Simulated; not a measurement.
# Which axis? Three views of CuF

CuF (space group P6₃mc, No. 186); a = 2.753 Å and c = 6.752 Å. This is the relaxed structure, by PBEsol.

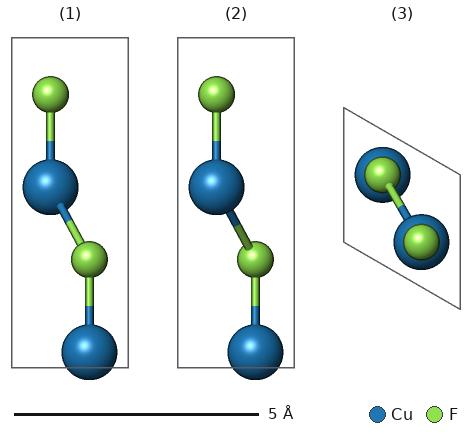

## Questions

1. Which panel looks down c?

## Answers

1. Panel (3). Down c the outline of a hexagonal cell is a rhombus with angles of 60° and 120°, 2.75 Å on a side. The other two show rectangles of 2.38 by 6.75 Å, since a and b make an angle of 120° and so one of them is seen foreshortened.

Atoms that lie behind one another merge in such a view: the 4 balls drawn show at 4 places down a, 4 places down b and 2 places down c.

The structure was constructed for the calculation and doesn't come from an experiment.

Measured cost: 21 s on 4 threads of Arm Neoverse V2, shared host (cell relaxation, PBEsol, CuF, 4 atoms, k-mesh 15×15×6, cutoff 420 eV).
